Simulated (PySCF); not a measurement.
**NEVPT2(7,7)/def2-SVP (max memory mb 1860) run of Si2H5 (SMILES [SiH2][SiH3])**

What is the vertical ionisation energy of Si2H5 at NEVPT2(7,7)/def2-SVP (max memory mb 1860)? 

Program for the calculation: PySCF 2.14.0.

### 1 The system as given

The species is Si2H5 (7 atoms), meant as a doublet with charge 0. As SMILES, `[SiH2][SiH3]`. The coordinates come from a PBE0-D4/def2-TZVP relaxation.

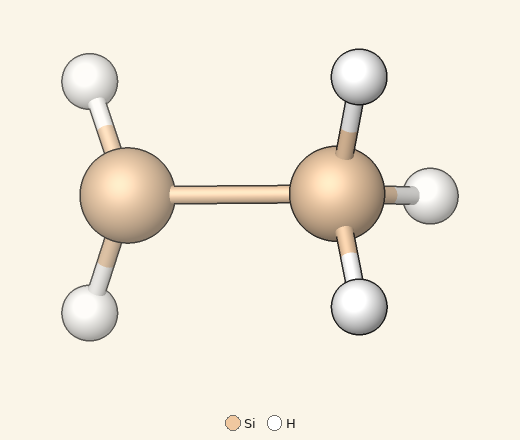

The structure, seen from a chosen angle (silicon light orange, hydrogen white).

### 2 The energy at NEVPT2(7,7)/def2-SVP (max memory mb 1860)

Input file job.py:

```python
import numpy
from pyscf import gto, scf, mp, mcscf, mrpt

molecule = gto.Mole()
molecule.atom = '''
Si    -0.396087    -2.572295    -0.361127
Si     0.676333     1.680344    -0.117163
H     -0.004913    -4.013589     2.022574
H     -2.973673    -3.070049    -1.371185
H      0.396842     2.839880    -2.660734
H     -0.936926     3.105009     1.698108
H      3.354075     1.902576     0.703356
'''
molecule.basis = 'def2-svp'
molecule.unit = 'bohr'
molecule.charge = 0
molecule.spin = 1
molecule.verbose = 3
molecule.max_memory = 1860
molecule.build()

mf = scf.ROHF(molecule)
mf.conv_tol = 1e-10
mf.kernel()
if not mf.converged:
    mf = mf.newton().run(mf.mo_coeff, mf.mo_occ)

pt = mp.MP2(scf.addons.convert_to_uhf(mf)).run()
noons, natorbs = mcscf.addons.make_natural_orbitals(pt)
print('natural occupations', numpy.round(noons[:40], 4))
cas = mcscf.CASSCF(mf, 7, 7)
cas.fix_spin_(ss=0.75)
cas.natorb = True
cas.kernel(natorbs)
e_pt2 = mrpt.NEVPT(cas).kernel()
etot = cas.e_tot + e_pt2
print(f'total energy: {etot:.8f} hartree')
```

Launch:

```console
OMP_NUM_THREADS=1 python job.py
```

Output:

```text
converged SCF energy = -580.540874507975
E(UMP2) = -580.749805080308  E_corr = -0.20893057233284
E(SCS-UMP2) = -580.762993611598  E_corr = -0.222119103622462
natural occupations [2.0000e+00 2.0000e+00 1.9998e+00 1.9998e+00 1.9995e+00 1.9995e+00
 1.9995e+00 1.9995e+00 1.9995e+00 1.9995e+00 1.9810e+00 1.9768e+00
 1.9723e+00 1.9721e+00 1.9716e+00 1.9615e+00 9.9270e-01 1.7700e-02
 1.6900e-02 1.4800e-02 1.2500e-02 1.1500e-02 1.0800e-02 9.6000e-03
 7.5000e-03 7.1000e-03 6.7000e-03 6.7000e-03 5.9000e-03 5.9000e-03
 4.3000e-03 4.2000e-03 3.8000e-03 3.4000e-03 2.7000e-03 2.3000e-03
 2.2000e-03 2.2000e-03 2.0000e-03 1.7000e-03]
CASSCF energy = -580.579738827440
CASCI E = -580.579738827440  E(CI) = -10.1589767444600  S^2 = 0.7500000
Sr    (-1)',   E = -0.02344293022645
Si    (+1)',   E = -0.00043323862974
Sijrs (0)  ,   E = -0.08329636326567
Sijr  (+1) ,   E = -0.00741332061093
Srsi  (-1) ,   E = -0.01507982574268
Srs   (-2) ,   E = -0.03291333286061
Sij   (+2) ,   E = -0.00115422717107
Sir   (0)' ,   E = -0.00818478861537
Nevpt2 Energy = -0.171918027122516
total energy: -580.75165685 hartree
```

Wall time 5.4 s (1 thread of Intel Xeon 6975P-C (Granite Rapids), shared host); peak memory 0.17 GiB.

### 3 The singlet cation at the same level

Input file mol.xyz:

```xyz
7

Si    -0.209600    -1.361200    -0.191100
Si     0.357900     0.889200    -0.062000
H     -0.002600    -2.123900     1.070300
H     -1.573600    -1.624600    -0.725600
H      0.210000     1.502800    -1.408000
H     -0.495800     1.643100     0.898600
H      1.774900     1.006800     0.372200
```

Input file calc.py:

```python
import numpy
from pyscf import gto, scf, mp, mcscf, mrpt

mol = gto.Mole()
mol.atom = 'mol.xyz'
mol.basis = 'def2-svp'
mol.spin = 0
mol.max_memory = 1860
mol.charge = 1
mol.verbose = 3
mol.build()

myscf = mol.RHF()
myscf.conv_tol = 1e-10
myscf.kernel()
if not myscf.converged:
    myscf = myscf.newton().run(myscf.mo_coeff, myscf.mo_occ)

pt = mp.MP2(scf.addons.convert_to_uhf(myscf)).run()
noons, natorbs = mcscf.addons.make_natural_orbitals(pt)
print('natural occupations', numpy.round(noons[:40], 4))
cas = mcscf.CASSCF(myscf, 7, 6)
cas.fix_spin_(ss=0.0)
cas.natorb = True
cas.kernel(natorbs)
e_pt2 = mrpt.NEVPT(cas).kernel()
e_final = cas.e_tot + e_pt2
print(f'total energy: {e_final:.8f} hartree')
```

Launch:

```console
OMP_NUM_THREADS=1 python calc.py
```

Output:

```text
converged SCF energy = -580.250348395581
E(UMP2) = -580.451129222889  E_corr = -0.20078082730785
E(SCS-UMP2) = -580.467104842861  E_corr = -0.21675644727967
natural occupations [2.0000e+00 2.0000e+00 1.9998e+00 1.9998e+00 1.9996e+00 1.9996e+00
 1.9995e+00 1.9995e+00 1.9995e+00 1.9995e+00 1.9801e+00 1.9755e+00
 1.9716e+00 1.9712e+00 1.9697e+00 1.9602e+00 2.1100e-02 1.7600e-02
 1.4800e-02 1.2500e-02 1.1500e-02 1.1100e-02 9.9000e-03 8.3000e-03
 6.7000e-03 6.7000e-03 6.3000e-03 5.7000e-03 4.8000e-03 4.5000e-03
 3.9000e-03 3.5000e-03 3.2000e-03 2.2000e-03 2.0000e-03 1.9000e-03
 1.9000e-03 1.6000e-03 1.5000e-03 1.3000e-03]
CASSCF energy = -580.299686357183
CASCI E = -580.299686357183  E(CI) = -9.19952775651723  S^2 = 0.0000000
Sr    (-1)',   E = -0.01272925168780
Si    (+1)',   E = -0.00092483907757
Sijrs (0)  ,   E = -0.07474471428794
Sijr  (+1) ,   E = -0.00887176768488
Srsi  (-1) ,   E = -0.01814145333115
Srs   (-2) ,   E = -0.02475192301374
Sij   (+2) ,   E = -0.00120276306870
Sir   (0)' ,   E = -0.01340225955200
Nevpt2 Energy = -0.154768971703780
total energy: -580.45445533 hartree
```

Run time: 6 s. Hardware: 1 thread of Intel Xeon 6975P-C (Granite Rapids), shared host; peak memory 0.17 GiB.

### 4 Summary of results

Level: NEVPT2(7,7)/def2-SVP (max memory mb 1860).

| quantity | value |
| --- | --- |
| doublet Si2H5: total energy | -580.75166 Eh |
| doublet Si2H5: dipole moment (Hartree–Fock density) | 0.05 D |
| singlet cation: total energy | -580.45446 Eh |
| singlet cation: HOMO energy (Hartree–Fock orbitals) | -17.67 eV |
| singlet cation: LUMO energy (Hartree–Fock orbitals) | -7.08 eV |
| singlet cation: HOMO–LUMO gap (Hartree–Fock orbitals) | 10.58 eV |
| vertical ionisation energy (to the singlet cation) | 8.087 eV |

The vertical ionisation energy comes to 8.09 eV (780 kJ/mol). Only the singlet of the ionised species was computed; a triplet could lie lower. Mulliken charges (doublet Si2H5) of the mean-field density run from -0.13 on H5 to +0.40 on Si2. Mulliken charges (singlet cation) of the mean-field density run from -0.03 on H5 to +0.65 on Si1.
